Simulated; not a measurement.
## Mn4Zn, from a guessed structure to a relaxed one

Starting from a made-up structure for Mn4Zn, the aim is the relaxed cell, its shortest contacts and, where a second run follows, its electronic structure.

Method: DFT, PBEsol, plane-wave PAW, files of the set soft_1, scalar-relativistic, ferromagnetic start, cell and ions relaxed at zero pressure; PAW set soft_1, in the first sound run; inputs show where later runs differ.

## 1. The starting structure

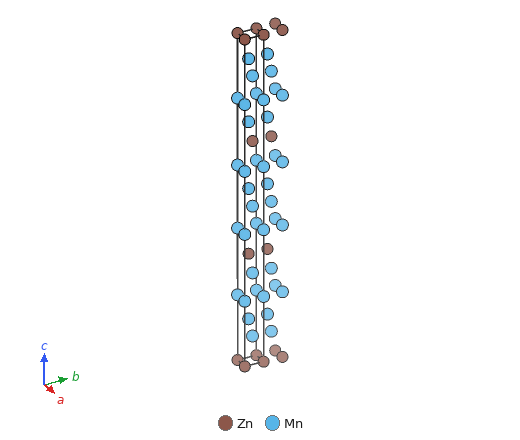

The starting structure, seen slightly off an axis (zinc brown, manganese blue). 1×2×1 cells are drawn. This picture shows the conventional cell, with its axes. Some periodic images of atoms are drawn too.

## 2. Relaxing cell and atoms

The guessed cell has no reason to be at equilibrium. It is relaxed with the atoms, within the space group of the guess.

Contents of input.yaml:

```yaml
crystal:
  lattice:
    - [1.2535, 0.723708562, 10.477]
    - [-1.2535, 0.723708562, 10.477]
    - [0.0, -1.447417125, 10.477]
  atoms:
    - { symbol: Zn, position: [0.0, 0.0, 0.0] }
    - { symbol: Mn, position: [0.403533333, 0.403533333, 0.403533333], spin: 4.0 }
    - { symbol: Mn, position: [0.800766667, 0.800766667, 0.800766667], spin: 4.0 }
    - { symbol: Mn, position: [0.199233333, 0.199233333, 0.199233333], spin: 4.0 }
    - { symbol: Mn, position: [0.596466667, 0.596466667, 0.596466667], spin: 4.0 }
magnetization:
  spin_polarized: true
kpoints:
  mp_grid: { grid: [12, 12, 12] }
scf:
  occupations: { method: fermi_dirac, width: 0.05 }
hamiltonian:
  xc: pbesol
  pseudopotentials: { kind: paw, paw: { folder: soft_1 }, xc_functional: pbe }
relax:
  f_tol: 0.015
  max_steps: 70
  cell: {}
output:
  forces: true
  stress: true
```

Started as:

```console
$ dft run input.yaml --threads 4 --pin off --max-ram 8192MiB --backend cpu --events-out ev --progress --plain --runs-dir out
```

Numbers of over 12 decimals in the logs are rounded to 6 here.

The program printed:

```text
basis.fft_grid_basis auto: the FFT boxes are laid along the combinations [[1, 0, -1], [0, 1, -1], [0, 0, 1]] of the cell's own vectors, 2.507, 2.507 and 10.577 Å long. The dense box has 18×18×72 points. Along the cell's own vectors, as sized, it would have 72×72×72, 16.00 times as many. Of the 12 symmetry operations that the crystal satisfies within crystal.symmetry.tolerance (time reversal apart; of a slab, those th [...]
Engine: dft, aarch64-unknown-linux-gnu
Pseudopotentials: kind: paw
Pseudopotential: Zn, paw, valence charge 12, recommended cutoff 420 eV (normal), soft_1/Zn.paw
Pseudopotential: Mn, paw, valence charge 15, recommended cutoff 420 eV (normal), soft_1/Mn.paw
Functional definition: PBEsol
  exchange = pbesol_x
  correlation = pbesol_c
Crystal: 5 atoms, lattice volume = 57.026 Å³
Basis set: ecut = 420 eV, 1115 PW (Γ), FFT grids on a1−a3, a2−a3, a3, exchange–correlation on 36×36×144 points (8 copies of the dense FFT grid, shifted against one another)
Bands: 53, of which v1, the nominal top of the filled ones, is band 36 counted from 1 (35 counted from 0)
Symmetry: 12 space group operations
Space group: R-3m (ITA 166), of the structure as read, at distance tolerance 3.8e-5 Å
Magnetic group: BNS 166.97 (UNI 1327), of the structure as read, at distance tolerance 3.8e-5 Å
k-points: 189 of 1728
Non-local potential: Zn, projectors of the file, l = 0: 2, l = 1: 2, l = 2: 3, l = 3: 1
Non-local potential: Mn, projectors of the file, l = 0: 3, l = 1: 2, l = 2: 3, l = 3: 1
PAW form: soft (Blöchl's): semilocal exchange-correlation on the pseudo side does not see the compensation charge
PAW frozen core: Zn, regenerated for the run's functional, and the local potential with it (the file was generated under x = pbe(κ = 0.804, μ = 0.219515), c = pbe(β = 0.066725))
PAW frozen core: Mn, regenerated for the run's functional, and the local potential with it (the file was generated under x = pbe(κ = 0.804, μ = 0.219515), c = pbe(β = 0.066725))
PAW one-centre angular grid: Zn, 590 points (default); XC on 64 Gauss nodes
PAW one-centre angular grid: Mn, 590 points (default); XC on 64 Gauss nodes
Initial density: superposition of atomic densities (chi_scale 0.1, normalization cell)
Starting moments: Σ|m| = 16 μB on 4 of 5 sites
Initial wavefunctions: pseudopotential atomic-orbital guess
Functional: x = pbesol(κ = 0.804, μ = 0.123457), c = pbesol(β = 0.046)
SCF iter   1: F=—  HF=-18750.209212 eV  |F-HF|=—  |Δ(HF+E_count)|=         —  Δρ=1.08e-1 (↑1.08e-1 ↓8.02e-2)  dr2=1.94e1  dr2_m=3.14e0  M=11.970 μB ∫|m|=12.099 μB  β_m=0.30  ethr=3.10e-3  ⟨swp⟩=6.5  Hψ=80346  notcnv=0  defer=133
Mixer restart at iter 1: flushing history
preconditioner: auto → none  [metal: Δε(μ)=0.001 eV  Ē_g=9.654 eV  σ=0.050 eV  W_gap=0.00  n_scr=8 (ndim 8)  ℏωp=31.1 eV  f_vac=0.000  D(μ)=6.73/eV (n_scr^D=86)  sad-step TF]
SCF iter   2: F=—  HF=-18750.584225 eV  |F-HF|=—  |Δ(HF+E_count)|=   3.75e-1  Δρ=6.43e-2 (↑6.43e-2 ↓5.93e-2)  dr2=1.19e1  dr2_m=1.72e0  M=11.695 μB ∫|m|=11.850 μB  β_m=0.49  ethr=3.10e-3  ⟨swp⟩=2.1  Hψ=34429  notcnv=0  defer=1830
SCF iter   3: F=—  HF=-18764.489080 eV  |F-HF|=—  |Δ(HF+E_count)|=    1.39e1  Δρ=1.47e-1 (↑1.47e-1 ↓9.58e-2)  dr2=2.97e2  dr2_m=1.72e0  M=10.274 μB ∫|m|=10.531 μB  β_m=0.30  ethr=3.10e-3  ⟨swp⟩=4.7  Hψ=48705  notcnv=0  defer=1649  recentre
SCF iter   4: F=—  HF=-18752.649411 eV  |F-HF|=—  |Δ(HF+E_count)|=    1.18e1  Δρ=5.55e-2 (↑4.94e-2 ↓5.55e-2)  dr2=1.77e1  dr2_m=8.77e-1  M=10.923 μB ∫|m|=11.091 μB  β_m=0.24  ethr=3.10e-3  ⟨swp⟩=3.9  Hψ=39879  notcnv=0  defer=1807
SCF iter   5: F=—  HF=-18753.433336 eV  |F-HF|=—  |Δ(HF+E_count)|=   7.84e-1  Δρ=3.82e-2 (↑3.11e-2 ↓3.82e-2)  dr2=6.65e-1  dr2_m=5.91e-1  M=9.688 μB ∫|m|=9.899 μB  β_m=0.12  ethr=3.10e-3  ⟨swp⟩=2.4  Hψ=27448  notcnv=0  defer=1894
SCF iter   6: F=—  HF=-18753.861089 eV  |F-HF|=—  |Δ(HF+E_count)|=   4.28e-1  Δρ=3.22e-2 (↑2.66e-2 ↓3.22e-2)  dr2=7.88e-2  dr2_m=4.38e-1  M=8.580 μB ∫|m|=8.804 μB  β_m=0.29  ethr=9.23e-4  ⟨swp⟩=2.8  Hψ=27689  notcnv=0  defer=1888
SCF iter   7: F=—  HF=-18756.014081 eV  |F-HF|=—  |Δ(HF+E_count)|=         —  Δρ=1.55e-1 (↑1.49e-1 ↓1.55e-1)  dr2=1.89e-1  dr2_m=1.20e1  M=1.703 μB ∫|m|=2.141 μB  β_m=1.00  ethr=1.09e-4  ⟨swp⟩=3.0  Hψ=36423  notcnv=0  defer=1883
Mixer restart at iter 7: flushing history
SCF iter   8: F=—  HF=-18756.059845 eV  |F-HF|=—  |Δ(HF+E_count)|=   4.58e-2  Δρ=6.43e-2 (↑6.43e-2 ↓3.33e-2)  dr2=1.59e1  dr2_m=3.87e-1  M=0.935 μB ∫|m|=1.414 μB  β_m=0.29  ethr=6.94e-5  ⟨swp⟩=3.3  Hψ=43835  notcnv=0  defer=2084
SCF iter   9: F=—  HF=-18762.971292 eV  |F-HF|=—  |Δ(HF+E_count)|=    6.91e0  Δρ=1.15e-1 (↑1.09e-1 ↓1.15e-1)  dr2=2.11e2  dr2_m=1.16e-1  M=1.249 μB ∫|m|=1.599 μB  β_m=0.13  ethr=6.94e-5  ⟨swp⟩=4.7  Hψ=61986  notcnv=0  defer=2348  recentre
SCF iter  10: F=—  HF=-18755.487918 eV  |F-HF|=—  |Δ(HF+E_count)|=    7.48e0  Δρ=4.57e-2 (↑4.57e-2 ↓2.37e-2)  dr2=4.22e0  dr2_m=3.92e-1  M=0.748 μB ∫|m|=1.384 μB  β_m=0.14  ethr=6.94e-5  ⟨swp⟩=4.1  Hψ=57598  notcnv=0  defer=2085
SCF iter  11: F=—  HF=-18755.446668 eV  |F-HF|=—  |Δ(HF+E_count)|=   4.12e-2  Δρ=3.30e-2 (↑3.30e-2 ↓1.99e-2)  dr2=1.51e-1  dr2_m=3.55e-1  M=0.536 μB ∫|m|=1.325 μB  β_m=0.17  ethr=6.94e-5  ⟨swp⟩=2.5  Hψ=40829  notcnv=0  defer=2209
SCF iter  12: F=—  HF=-18755.494578 eV  |F-HF|=—  |Δ(HF+E_count)|=   4.79e-2  Δρ=2.08e-2 (↑2.08e-2 ↓1.87e-2)  dr2=2.07e-2  dr2_m=2.00e-1  M=0.400 μB ∫|m|=1.344 μB  β_m=0.16  ethr=6.94e-5  ⟨swp⟩=2.1  Hψ=34662  notcnv=0  defer=2177
SCF iter  13: F=—  HF=-18755.515768 eV  |F-HF|=—  |Δ(HF+E_count)|=   2.12e-2  Δρ=1.62e-2 (↑1.62e-2 ↓1.07e-2)  dr2=2.76e-2  dr2_m=9.07e-2  M=0.230 μB ∫|m|=1.233 μB  β_m=0.23  ethr=2.88e-5  ⟨swp⟩=2.4  Hψ=30318  notcnv=0  defer=2177
SCF iter  14: F=—  HF=-18755.520129 eV  |F-HF|=—  |Δ(HF+E_count)|=   4.36e-3  Δρ=2.39e-3 (↑2.39e-3 ↓2.32e-3)  dr2=7.57e-3  dr2_m=8.21e-4  M=-0.015 μB ∫|m|=1.150 μB  β_m=0.42  ethr=2.88e-5  ⟨swp⟩=2.1  Hψ=33384  notcnv=0  defer=2177
SCF iter  15: F=—  HF=-18755.521065 eV  |F-HF|=—  |Δ(HF+E_count)|=   9.36e-4  Δρ=1.10e-3 (↑9.28e-4 ↓1.10e-3)  dr2=2.77e-3  dr2_m=3.19e-4  M=-0.001 μB ∫|m|=1.142 μB  β_m=0.57  ethr=1.05e-5  ⟨swp⟩=2.1  Hψ=26537  notcnv=0  defer=2129
SCF iter  16: F=—  HF=-18755.521882 eV  |F-HF|=—  |Δ(HF+E_count)|=   8.16e-4  Δρ=2.06e-3 (↑2.06e-3 ↓1.79e-3)  dr2=2.10e-4  dr2_m=1.90e-3  M=0.009 μB ∫|m|=1.103 μB  β_m=0.69  ethr=3.84e-6  ⟨swp⟩=1.7  Hψ=22025  notcnv=0  defer=2158
[...]
SCF iter   2: F=—  HF=-18755.722004 eV  |F-HF|=—  |Δ(HF+E_count)|=   2.42e-5  Δρ=1.62e-4 (↑1.62e-4 ↓1.62e-4)  dr2=3.78e-4  dr2_m=2.38e-11  M=0.000 μB ∫|m|=0.000 μB  β_m=0.30  ethr=2.38e-8  ⟨swp⟩=2.0  Hψ=28838  notcnv=0
SCF iter   3: F=—  HF=-18755.721984 eV  |F-HF|=—  |Δ(HF+E_count)|=   1.97e-5  Δρ=5.73e-5 (↑5.73e-5 ↓5.71e-5)  dr2=5.61e-5  dr2_m=2.40e-11  M=0.000 μB ∫|m|=0.000 μB  β_m=0.25  ethr=2.38e-8  ⟨swp⟩=2.0  Hψ=27723  notcnv=0
SCF iter   4: F=—  HF=-18755.721981 eV  |F-HF|=—  |Δ(HF+E_count)|=   2.85e-6  Δρ=2.10e-5 (↑2.10e-5 ↓2.09e-5)  dr2=7.16e-7  dr2_m=8.91e-11  M=0.000 μB ∫|m|=0.000 μB  β_m=0.26  ethr=2.38e-8  ⟨swp⟩=1.2  Hψ=20092  notcnv=0
SCF iter   5: F=—  HF=-18755.721983 eV  |F-HF|=—  |Δ(HF+E_count)|=   1.39e-6  Δρ=1.05e-5 (↑1.04e-5 ↓1.05e-5)  dr2=9.41e-8  dr2_m=1.27e-11  M=0.000 μB ∫|m|=0.000 μB  β_m=0.36  ethr=9.95e-10  ⟨swp⟩=2.0  Hψ=26305  notcnv=0
SCF iter   6: F=—  HF=-18755.721984 eV  |F-HF|=—  |Δ(HF+E_count)|=   1.08e-6  Δρ=7.84e-6 (↑7.84e-6 ↓7.84e-6)  dr2=1.37e-7  dr2_m=2.09e-11  M=0.000 μB ∫|m|=0.000 μB  β_m=0.49  ethr=1.31e-10  ⟨swp⟩=2.0  Hψ=25812  notcnv=0
SCF iter   7: F=—  HF=-18755.721985 eV  |F-HF|=—  |Δ(HF+E_count)|=   8.87e-7  Δρ=4.23e-6 (↑4.05e-6 ↓4.23e-6)  dr2=3.08e-8  dr2_m=1.54e-11  M=0.000 μB ∫|m|=0.000 μB  β_m=0.43  ethr=1.31e-10  ⟨swp⟩=2.0  Hψ=32864  notcnv=0
SCF iter   8: F=—  HF=-18755.721985 eV  |F-HF|=—  |Δ(HF+E_count)|=   1.24e-7  Δρ=1.09e-6 (↑1.09e-6 ↓1.08e-6)  dr2=2.09e-9  dr2_m=1.41e-11  M=0.000 μB ∫|m|=0.000 μB  β_m=0.60  ethr=4.28e-11  ⟨swp⟩=2.0  Hψ=31168  notcnv=0
SCF iter   9: F=—  HF=-18755.721985 eV  |F-HF|=—  |Δ(HF+E_count)|=   1.35e-8  Δρ=5.71e-7 (↑5.71e-7 ↓4.23e-7)  dr2=4.93e-10  dr2_m=1.56e-11  M=0.000 μB ∫|m|=0.000 μB  β_m=0.55  ethr=2.90e-12  ⟨swp⟩=2.0  Hψ=33448  notcnv=0
SCF iter  10: F=—  HF=-18755.721985 eV  |F-HF|=—  |Δ(HF+E_count)|=  5.82e-10  Δρ=4.38e-7 (↑4.38e-7 ↓3.92e-7)  dr2=2.44e-10  dr2_m=4.08e-11  M=0.000 μB ∫|m|=0.000 μB  β_m=0.55  ethr=1.00e-12  ⟨swp⟩=2.0  Hψ=26278  notcnv=0
SCF iter  11: F=—  HF=-18755.721985 eV  |F-HF|=—  |Δ(HF+E_count)|=  6.84e-10  Δρ=3.77e-7 (↑3.77e-7 ↓1.77e-7)  dr2=1.29e-10  dr2_m=3.43e-11  M=0.000 μB ∫|m|=0.000 μB  β_m=0.77  ethr=1.00e-12  ⟨swp⟩=2.2  Hψ=28473  notcnv=0
SCF iter  12: F=—  HF=-18755.721985 eV  |F-HF|=—  |Δ(HF+E_count)|=  1.09e-10  Δρ=3.90e-7 (↑3.34e-7 ↓3.90e-7)  dr2=1.23e-9  dr2_m=2.61e-11  M=0.000 μB ∫|m|=0.000 μB  β_m=0.59  ethr=1.00e-12  ⟨swp⟩=2.0  Hψ=24430  notcnv=0  recentre
SCF iter  13: F=—  HF=-18755.721985 eV  |F-HF|=—  |Δ(HF+E_count)|=  3.64e-12  Δρ=1.88e-7 (↑1.88e-7 ↓1.41e-7)  dr2=2.44e-10  dr2_m=3.12e-12  M=0.000 μB ∫|m|=0.000 μB  β_m=0.48  ethr=1.00e-12  ⟨swp⟩=1.7  Hψ=20477  notcnv=0
SCF iter  14: F=—  HF=-18755.721985 eV  |F-HF|=—  |Δ(HF+E_count)|=  4.37e-11  Δρ=2.17e-7 (↑9.24e-8 ↓2.17e-7)  dr2=2.25e-11  dr2_m=1.07e-11  M=0.000 μB ∫|m|=0.000 μB  β_m=0.46  ethr=1.00e-12  ⟨swp⟩=1.9  Hψ=21311  notcnv=0
SCF iter  15: F=—  HF=-18755.721985 eV  |F-HF|=—  |Δ(HF+E_count)|=  5.82e-11  Δρ=1.51e-7 (↑5.64e-8 ↓1.51e-7)  dr2=2.80e-11  dr2_m=2.38e-12  M=0.000 μB ∫|m|=0.000 μB  β_m=0.73  ethr=1.00e-12  ⟨swp⟩=1.0  Hψ=20034  notcnv=0
SCF iter  16: F=—  HF=-18755.721985 eV  |F-HF|=—  |Δ(HF+E_count)|=  9.09e-11  Δρ=1.37e-7 (↑1.06e-7 ↓1.37e-7)  dr2=8.34e-12  dr2_m=5.57e-12  M=0.000 μB ∫|m|=0.000 μB  β_m=0.84  ethr=1.00e-12  ⟨swp⟩=1.1  Hψ=20072  notcnv=0
SCF iter  17: F=—  HF=-18755.721985 eV  |F-HF|=—  |Δ(HF+E_count)|=  1.82e-11  Δρ=1.21e-7 (↑7.29e-8 ↓1.21e-7)  dr2=2.51e-11  dr2_m=5.33e-13  M=0.000 μB ∫|m|=0.000 μB  β_m=0.82  ethr=1.00e-12  ⟨swp⟩=1.0  Hψ=20036  notcnv=0
SCF iter  18: F=—  HF=-18755.721985 eV  |F-HF|=—  |Δ(HF+E_count)|=  3.27e-11  Δρ=1.70e-7 (↑1.57e-7 ↓1.70e-7)  dr2=1.39e-10  dr2_m=2.33e-14  M=-0.000 μB ∫|m|=0.000 μB  β_m=0.68  ethr=1.00e-12  ⟨swp⟩=1.1  Hψ=20056  notcnv=0
SCF iter  19: F=-18755.721985 eV  HF=-18755.721985 eV  |F-HF|=7.28e-12  |Δ(HF+E_count)|=  7.28e-12  Δρ=5.59e-8 (↑5.59e-8 ↓5.58e-8)  dr2=1.39e-11  dr2_m=1.28e-16  M=-0.000 μB ∫|m|=0.000 μB  ethr=1.00e-12  ⟨swp⟩=2.1  Hψ=49578  notcnv=0
the starting moments were not kept: the SCF closed with an absolute magnetisation of 2.3e-7 μB, where they sum to 16 μB in size (4 sites). That is at most 0.1 of that sum. Measured as dr2_m measures the in/out step, that magnetisation stands 1.9e-14 eV from none, at or under the dr2_threshold of 5.0e-11 eV: it is no larger than a step whose dr2_m would equal this threshold.
SCF 7 converged in 19 iterations: F = -18755.721985 eV  dr2 = 1.39e-11
relax step   7: F+E_penalty+E_count = -18755.72198466 eV  Δ(F+E_penalty+E_count) = +5.044e-3 eV  max|allowed force component| = 1.224e-3 eV/Å  Δτ_max = 0.0000 Å  P = +0.021 GPa  Ω = 54.424 Å³  stress off target by 2.84e-2 GPa  SCF on the basis re-selected at this cell (its energy is not comparable with the rows above)  (19 SCF iters)
basis re-selected at this cell: Δ(F+E_penalty+E_count) = +5.044e-3 eV, ΔP = +0.028 GPa vs the last step (what re-selecting the basis moved, of the pressure what is left beyond the Pulay correction that the steps carried, after the strain that the cell walked since its last selection, with what the two solves' SCF thresholds leave and, on support functions, any second-order correction that the steps lacked; it is no m [...]
SCF converged after 19 iterations
Magnetization: -0.0000 μB (36.0000 up, 36.0000 down)
Absolute magnetization: 0.0000 μB (∫|ρ↑−ρ↓|, with the PAW one-centre terms)
Spin contamination: 0.0000 ħ² per cell (⟨S²⟩ above its minimum at these occupations)
Per-site moments (μB) at R_I (Å): [(-8.848596537249481e-11, 1.024345), (4.087645299518663e-8, 0.971004), (-6.746064910527043e-8, 0.971004), (-6.746064917445646e-8, 0.971004), (4.087645298830276e-8, 0.971004)]
Free energy (F): -18755.721985 eV
Harris-Foulkes:  -18755.721985 eV  (|F-HF|=7.28e-12)
Internal energy: -18755.684426 eV  (E = F + TS)
E sigma→0 (E₀):  -18755.703205 eV
Entropy (-TS):   -0.037559 eV (-7.512 meV/atom)
Fermi energy:    18.924085 eV
--- Per-component energies (eV) ---
  E_band       = -561.895143
  E_kinetic    = 1441.651399
  E_local      = -9376.158429  (includes V_loc(G=0)·N_el)
  E_nonlocal   = 2630.656912
  E_hartree    = 3576.399322
  E_xc         = -522.753152
  E_vxc        = -623.237133  (∫ρ·V_xc dr)
  E_paw        = -7032.673805  (= ΣΔE_a)
  E_vpaw       = -1787.606769  (= ΣTr[D̂ρ^β])
  E_aug_tail   = 0.000144  (compensation charges beyond the density's cutoff)
  E_ewald      = -9474.282775
  E_core_change = 1.475958  (= ΣΔE_core)
  E_smearing   = -0.037559  (= −TS)
  E_closure    = 0.000000  (closes the sum)
  Σ components = -18755.721985   (vs F -18755.721985, Δ=0.00e0)
--- Forces (eV/Å), atoms counted from 1 ---
  atom   1  Zn     0.00000000    -0.00000000     0.00000000
  atom   2  Mn     0.00000000     0.00000000    -0.00122414
  atom   3  Mn     0.00000000    -0.00000000     0.00075116
  atom   4  Mn     0.00000000     0.00000000    -0.00075116
  atom   5  Mn     0.00000000    -0.00000000     0.00122414
  max |Σ_I F_I| component: 9.25e-18 eV/Å
--- Stress (GPa, compression-positive) ---
        0.016964       0.000000      -0.000000
        0.000000       0.016964      -0.000000
       -0.000000      -0.000000       0.028403
  P = ⅓ Tr σ = 0.0208 GPa (0.208 kbar)
--- Relaxed structure (6 steps of the walk, 6 accepted, 1 SCFs on fresh bases) ---
  F+E_penalty+E_count = -18755.72198466 eV   max|allowed force component| = 1.224e-3 eV/Å   (the final SCF, on the basis selected at the relaxed cell)
  cell:  # Å, volume = 54.4242 Å³
    - [1.241631, 0.716856, 10.190997]
    - [-1.241631, 0.716856, 10.190997]
    - [0, -1.433712, 10.190997]
  atoms:
    - { symbol: Zn, position: [0, 0, 0] }
    - { symbol: Mn, position: [0.405068, 0.405068, 0.405068] }
    - { symbol: Mn, position: [0.799467, 0.799467, 0.799467] }
    - { symbol: Mn, position: [0.200533, 0.200533, 0.200533] }
    - { symbol: Mn, position: [0.594932, 0.594932, 0.594932] }
```

Wall time 3.3 min (4 threads of Arm Neoverse V2, shared host); peak memory 1 GiB.

Relaxation path:

```csv
step,energy less that of the first step (eV),largest force component (eV/Å),pressure (GPa),volume (Å³)
1,0.0000,0.8728,-12.20,57.03
2,-0.1592,0.5683,-3.96,55.07
3,-0.2019,0.0756,1.92,54.00
4,-0.2045,0.0389,0.34,54.33
5,-0.2046,0.0072,0.01,54.42
6,-0.2046,0.0007,-0.01,54.42
7*,-0.1995,0.0012,0.02,54.42
```

Relaxation steps marked * repeat the geometry before them on a plane-wave basis chosen anew for their cell, so energy and pressure can jump there.

The run keeps the 12 symmetry operations that it works with, so distortions that break them were not tested.

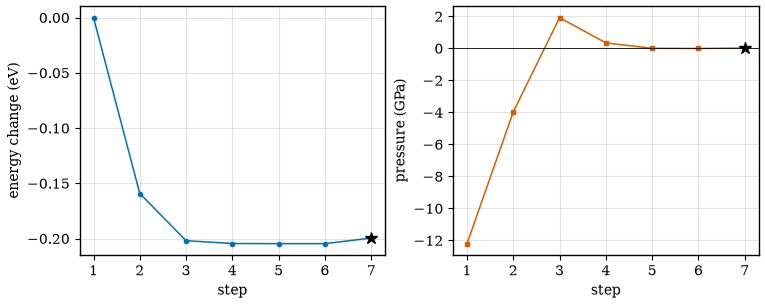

Energy and pressure along the relaxation. Stars mark steps on a basis chosen anew.

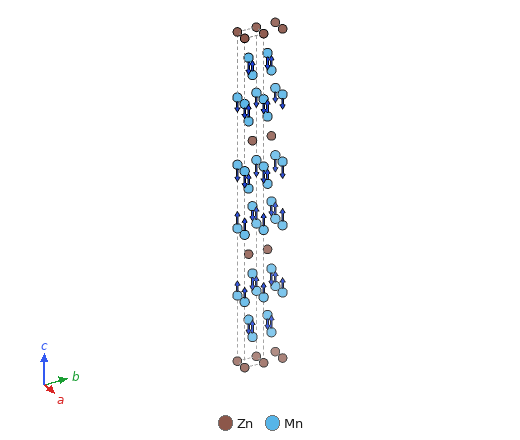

Displacements in the relaxation, exaggerated, measured against the changing cell; the longest in the cell stands for 0.05 Å. 1×2×1 conventional cells are drawn. Some periodic images of atoms are drawn too.

```
conventional cell, symmetrised  before   after  change
                         a (Å)   2.507   2.483  -0.9 %
                         b (Å)   2.507   2.483  -0.9 %
                         c (Å)  31.431  30.573  -2.7 %
              volume (Å³/atom)   11.41   10.88  -4.6 %
```

The atoms that moved most (Å, as changes of fractional coordinates times the final cell):

```
atom     dx     dy      dz  length
 Mn5  0.000  0.000  -0.047   0.047
 Mn2  0.000  0.000   0.047   0.047
 Mn3  0.000  0.000  -0.040   0.040
 Mn4  0.000  0.000   0.040   0.040
```

The relaxed structure:

```cif
data_structure
_symmetry_space_group_name_H-M 'P 1'
_symmetry_Int_Tables_number 1
_cell_length_a 10.2914
_cell_length_b 10.2914
_cell_length_c 10.2914
_cell_angle_alpha 13.859
_cell_angle_beta 13.859
_cell_angle_gamma 13.859
_cell_volume 54.42
loop_
_atom_site_label
_atom_site_type_symbol
_atom_site_fract_x
_atom_site_fract_y
_atom_site_fract_z
_atom_site_occupancy
Zn1 Zn 0.00000 0.00000 0.00000 1
Mn2 Mn 0.40507 0.40507 0.40507 1
Mn3 Mn 0.79947 0.79947 0.79947 1
Mn4 Mn 0.20053 0.20053 0.20053 1
Mn5 Mn 0.59493 0.59493 0.59493 1
```

Numbers from this step:

```yaml
free_energy: -18755.7220 eV
energy_at_zero_smearing: -18755.7032 eV
smearing_term_ts: 0.03756 eV
fermi_energy: 18.92 eV
electrons: 72
symmetry_operations: 12
pressure: 0.02078 GPa
```

The shortest distance of each pair, which need not be the same contact before and after:

```csv
pair,guess (Å),relaxed (Å)
Mn–Mn,2.476,2.354
Zn–Zn,2.507,2.483
Mn–Zn,2.639,2.620
```

The relaxation ends with a largest force component of 0.0012 eV/Å and a pressure of 0.02 GPa. The starting moments have collapsed: the run ends non-magnetic.

(Part 1 of 2 ends here.)

[Logs are printed without paths, hosts, clocks, repeated set-up lines and the standing remarks that a program may print on its own settings, such as how far it seeks lower states.]

[Hosts, paths, dates, database ids (printed as entryN), source tags and the programs' standing remarks are cut or masked in the printed files.]
